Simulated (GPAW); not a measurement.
# How bonding lowers the inner potential of FeNi₃

FeNi₃ in the cubic space group Pm3̄m, with a = 3.554 Å. An unrelaxed 10.7 Å thick slab with its faces normal to [001] was run with PBE in GPAW. The curves are averages over planes parallel to the faces: above, the electron density less that of free spherical atoms; below, what this does to the electrostatic potential. Grey lines mark the atomic planes; the vacuum lies on both sides. The run is spin-polarised and started ferromagnetic.

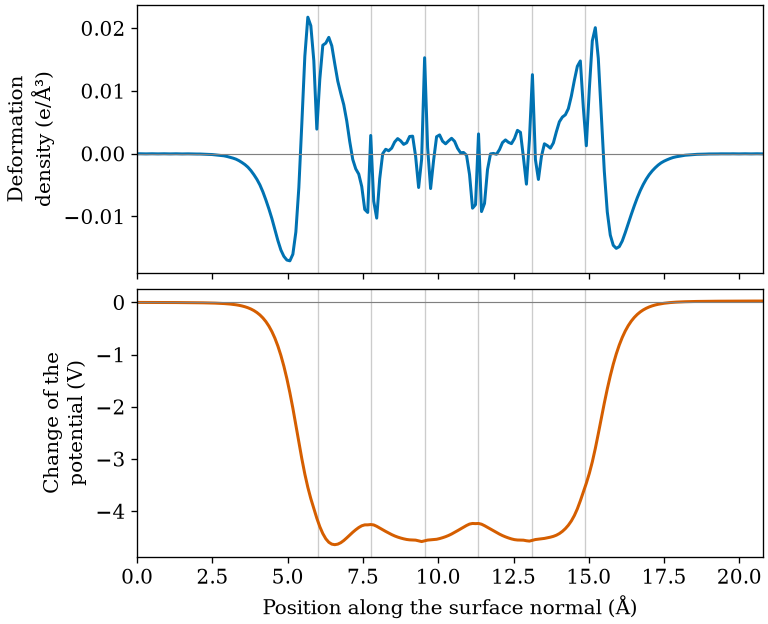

Averaged over the slab the potential changes by −4.32 V. Superposed free atoms alone have a mean inner potential of 27.39 V, so the slab comes to 23.07 V. The inner potential measures how far the electron clouds reach out, and bonding draws them in. The narrow spikes in the upper curve stem from the immediate surroundings of the nuclei.

Unless a measurement is named, the values are calculated.

Run times and hardware (GPAW, PBE, spin-polarised, FeNi3, cutoff 450 eV), all on 4 MPI ranks of Arm Neoverse N1, shared host:

| run | atoms | k-mesh | wall time |
| --- | --- | --- | --- |
| SCF and density | 4 | 7×7×7 | 30 s |
| slab of the crystal | – | 5×5×1 | 6.5 min |
